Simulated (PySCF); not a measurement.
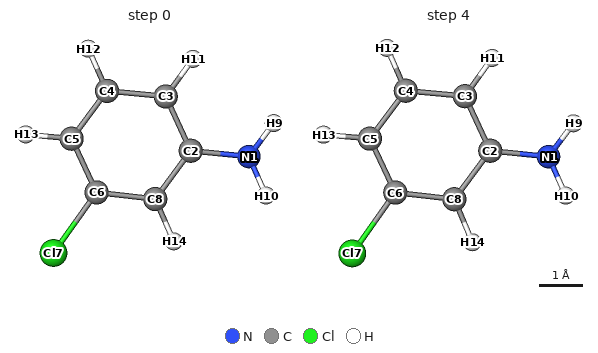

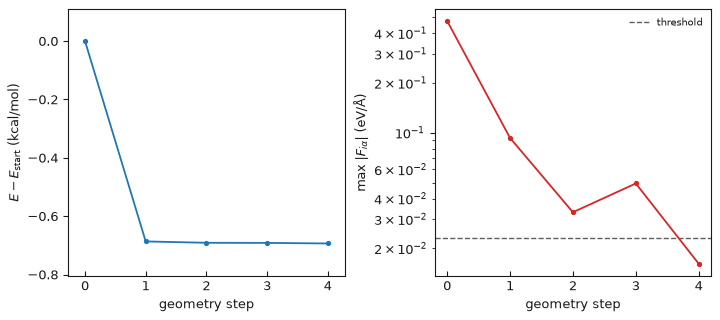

First and last geometry of a relaxation of C₆H₆ClN, with the history of the run. The picture is a ball-and-stick view, seen face on.

The start comes from GFN2-xTB.

Theory: PySCF 2.14.0, density-fitted response routines, PBE0-D3(BJ)/def2-SVP geometry optimisation, gas phase. 

Q: Did the run converge, and what did it change?

A: It converged. The energy falls by 0.69 kcal/mol in 4 geometry steps. Largest force component: 0.48 eV/Å at the start, 0.016 eV/Å at the end. The atom that moves furthest after the best rigid fit is H13 (0.034 Å). Largest moves by element: H 0.034 Å, C 0.019 Å, N 0.015 Å, Cl 0.011 Å. Among the contacts that change: C3–H11 1.080 → 1.093 Å, C2–C3 1.397 → 1.407 Å, C3–C4 1.380 → 1.390 Å, C4–C5 1.385 → 1.394 Å.

Cost: the PBE0-D3(BJ)/def2-SVP geometry optimisation behind this (14 atoms in its input) took 42 s (wall time) on one thread (processor not recorded).
